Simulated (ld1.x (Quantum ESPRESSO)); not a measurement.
## Pseudopotential generation, with input and output: Md

- system: mendelevium (Md, Z = 101), core [Xe] 4f14 5d10, reference valence 5f13 6s2 6p6 6d0 7s1 7p0 (an ion of charge +1), valence charge 23.
- method: PAW potential, PBEsol, scalar-relativistic, made with ld1.x (Quantum ESPRESSO) 7.5

## Input
```
 &input
   title='Md', zed=101., rel=1, dft='PBESOL', iswitch=3,
   config='[Rn] 5f13 6d0 7s1 7p0',
   nld=4, rlderiv=4.90, eminld=-7.0, emaxld=5.0, deld=0.02
 /
 &inputp
   pseudotype=3, lpaw=.true., tm=.true., lloc=-1, rcloc=1.65,
   nlcc=.true., new_core_ps=.true.,
   which_augfun='PSQ', rmatch_augfun_nc=.true.,
   file_pseudopw='Md.UPF', file_wfcaegen='ae.wfc', file_wfcncgen='nc.wfc', file_beta='beta', file_chi='chi', file_wfcusgen='us.wfc'
 /
8
6S  1  0   2.00   0.00  0.50  0.60  0.0
7S  2  0   1.00   0.00  0.50  0.60  0.0
6P  2  1   6.00   0.00  2.60  3.10  0.0
7P  3  1   0.00   0.00  2.60  3.10  0.0
6D  3  2   0.00   0.00  3.55  4.50  0.0
6D  3  2   0.00  -0.10  3.55  4.50  0.0
5F  4  3  13.00   0.00  1.10  1.30  0.0
5F  4  3   0.00   1.60  1.10  1.30  0.0
 &test
   configts(1)='5f13 6s2 6p6 6d0 7s1 7p0'
 /
```

Hardware: 1 CPU thread, shared host.

Launched with:
```bash
ld1.x < Md.in > Md.out
```

## Log
```
     Program LD1 v.7.5
     --------------------------- All-electron run ----------------------------

     Md
     scalar relativistic calculation

     atomic number is101.00
     dft =PBESOL   lsd =0 sic =0 latt =0  beta=0.20 tr2=1.0E-14
     Exchange-correlation= PBESOL
                           (   1   4  10   8   0   0   0)
     mesh =1299 r(mesh) = 100.47204 a.u. xmin = -7.00 dx = 0.01250
     1 Ry =  13.60569312 eV, c = 137.03599908

     n l     nl                  e(Ry)          e(Ha)          e(eV)
     1 0     1S 1( 2.00)    -10778.8317     -5389.4158   -146653.4757
     2 0     2S 1( 2.00)     -2091.6686     -1045.8343    -28458.6005
     2 1     2P 1( 6.00)     -1668.2972      -834.1486    -22698.3397
     3 0     3S 1( 2.00)      -543.4847      -271.7424     -7394.4866
     3 1     3P 1( 6.00)      -428.5978      -214.2989     -5831.3699
     4 0     4S 1( 2.00)      -145.8886       -72.9443     -1984.9160
     4 1     4P 1( 6.00)      -108.5795       -54.2898     -1477.2997
     3 2     3D 1(10.00)      -344.1360      -172.0680     -4682.2086
     5 0     5S 1( 2.00)       -33.9744       -16.9872      -462.2447
     5 1     5P 1( 6.00)       -21.9758       -10.9879      -298.9957
     4 2     4D 1(10.00)       -76.4020       -38.2010     -1039.5024
     6 0     6S 1( 2.00)        -5.0781        -2.5390       -69.0910
     5 2     5D 1(10.00)       -10.9045        -5.4522      -148.3633
     4 3     4F 1(14.00)       -44.0589       -22.0295      -599.4520
     6 1     6P 1( 6.00)        -2.3732        -1.1866       -32.2890
     5 3     5F 1(13.00)        -0.9077        -0.4538       -12.3498
     6 2     6D 1( 0.00)        -0.4494        -0.2247        -6.1139
     7 0     7S 1( 1.00)        -0.7104        -0.3552        -9.6652
     7 1     7P 1( 0.00)        -0.3725        -0.1863        -5.0685

     final scf error:  5.1E-15 reached in  30 iterations

     Etot =  -71291.003698 Ry,  -35645.501849 Ha, -969963.518746 eV

     Ekin =   88154.520519 Ry,   44077.260259 Ha, 1199403.353586 eV
     Encl = -184460.923912 Ry,  -92230.461956 Ha,-2509718.723931 eV
     Eh   =   26121.829148 Ry,   13060.914574 Ha,  355405.591200 eV
     Exc  =   -1106.429453 Ry,    -553.214727 Ha,  -15053.739601 eV

     normalization and overlap integrals

     s(1S/1S) =  1.000000  <r> =   0.0118  <r2> =    0.0002  r(max) =   0.0067
     s(2S/2S) =  1.000000  <r> =   0.0494  <r2> =    0.0029  r(max) =   0.0417
     s(2P/2P) =  1.000000  <r> =   0.0475  <r2> =    0.0028  r(max) =   0.0368
     s(3S/3S) =  1.000000  <r> =   0.1279  <r2> =    0.0188  r(max) =   0.1176
     s(3P/3P) =  1.000000  <r> =   0.1346  <r2> =    0.0211  r(max) =   0.1237
     s(4S/4S) =  1.000000  <r> =   0.2744  <r2> =    0.0850  r(max) =   0.2618
     s(4P/4P) =  1.000000  <r> =   0.3004  <r2> =    0.1024  r(max) =   0.2858
     s(3D/3D) =  1.000000  <r> =   0.1231  <r2> =    0.0177  r(max) =   0.1013
     s(5S/5S) =  1.000000  <r> =   0.5550  <r2> =    0.3444  r(max) =   0.5339
     s(5P/5P) =  1.000000  <r> =   0.6320  <r2> =    0.4484  r(max) =   0.5974
     s(4D/4D) =  1.000000  <r> =   0.3103  <r2> =    0.1106  r(max) =   0.2893
     s(6S/6S) =  1.000000  <r> =   1.2265  <r2> =    1.6832  r(max) =   1.1161
     s(5D/5D) =  1.000000  <r> =   0.7295  <r2> =    0.6045  r(max) =   0.6686
     s(4F/4F) =  1.000000  <r> =   0.2995  <r2> =    0.1041  r(max) =   0.2460
     s(6P/6P) =  1.000000  <r> =   1.5818  <r2> =    2.8301  r(max) =   1.3804
     s(5F/5F) =  1.000000  <r> =   1.0846  <r2> =    1.4674  r(max) =   0.8064
     s(6D/6D) =  1.000000  <r> =   3.0276  <r2> =   11.0046  r(max) =   2.2197
     s(7S/7S) =  1.000000  <r> =   3.4320  <r2> =   13.2605  r(max) =   2.9591
     s(7P/7P) =  1.000000  <r> =   4.9179  <r2> =   27.2445  r(max) =   4.2520

     ------------------------ End of All-electron run ------------------------

     --------------------- Generating PAW atomic setup --------------------

      Generating local potential from pseudized AE potential:
      Matching radius rcloc =   1.6500

      Local pseudo, rcloc= 1.665 Estimated cut-off energy=     8.93 Ry

      Computing core charge for nlcc:

       r > 0.77 : true rho core
      Core charge pseudized with two Bessel functions
      Integrated core pseudo-charge :  30.87
      Wfc-us  6S rcutus= 0.597  Estimated cut-off energy=   188.97 Ry
      Wfc-us  7S rcutus= 0.597  Estimated cut-off energy=   197.90 Ry
      Wfc-us  6P rcutus= 3.111  Estimated cut-off energy=     9.19 Ry
      Wfc-us  7P rcutus= 3.111  Estimated cut-off energy=    17.26 Ry
      Wfc-us  6D rcutus= 4.526  Estimated cut-off energy=     5.77 Ry
      Wfc-us  6D rcutus= 4.526  Estimated cut-off energy=    10.20 Ry
      Wfc-us  5F rcutus= 1.297  Estimated cut-off energy=    94.09 Ry
      Wfc-us  5F rcutus= 1.297  Estimated cut-off energy=   120.29 Ry

     Required augmentation: PSQ   radius:    4.500000
      Problem with multipole  5  2:  5  2 l3=  4      0.0000172
      Problem with multipole  5  2:  6  2 l3=  4     -0.0000185
      Problem with multipole  6  2:  6  2 l3=  4     -0.0000505

     Q pseudized with Bessel functions
     Expected ecutrho=    1161.0401 due to l1=  0   l2=  3

 %%%%%%%%%%%%%%%%%%%%%%%%%%%%%%%%%%%%%%%%%%%%%%%%%%%%%%%%%%%%%%%%%%%%%%%%%%%%%%
     Error in routine new_paw_hamiltonian (1):
     negative rho
 %%%%%%%%%%%%%%%%%%%%%%%%%%%%%%%%%%%%%%%%%%%%%%%%%%%%%%%%%%%%%%%%%%%%%%%%%%%%%%

     stopping ...
```

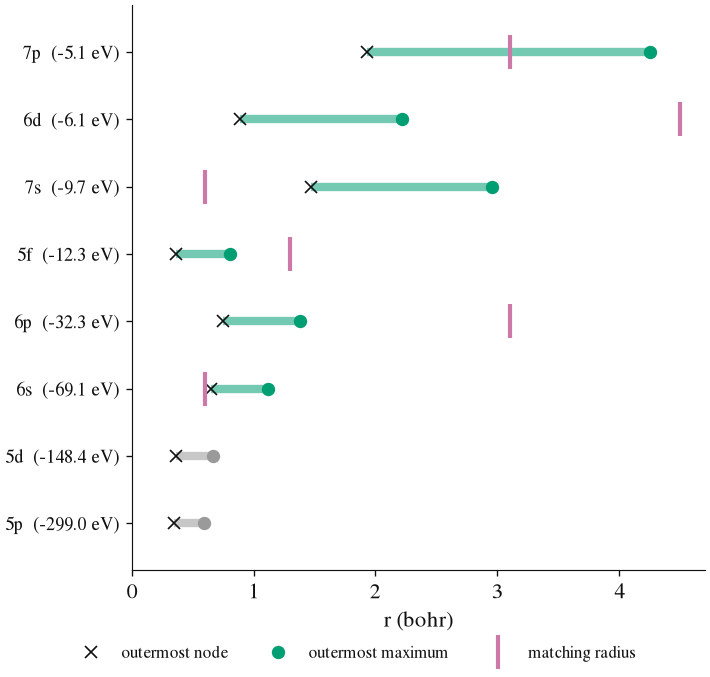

Figure 1. Outer shells of the all-electron reference atom: each bar runs from the outermost node (or the nucleus) to the outermost maximum of u(r); the tick is the radius chosen for the pseudo-wave. Shells without a tick have no pseudo-wave of their own. Levels, nodes and maxima are from ld1.x, scalar-relativistic.

- Radii against the shells: 6s: 0.60 bohr, inside the outermost node; 6p: 3.10 bohr, outside the maximum; 5f: 1.30 bohr, outside the maximum; 7s: 0.60 bohr, inside the outermost node; 6d: 4.50 bohr, outside the maximum; 7p: 3.10 bohr, between node and maximum.

## Outcome

- outcome: ended with an error

## Diagnosis

The generator stopped with the message “new_paw_hamiltonian: negative rho”. In words: the spherical valence density built from the smooth waves and the augmentation charge turned negative at some radius. The 6s radius (0.600 bohr) lies inside the outermost all-electron node (0.648 bohr).

Cost: the calculation behind this lasted 0.25 s of wall time on one thread (processor not recorded).
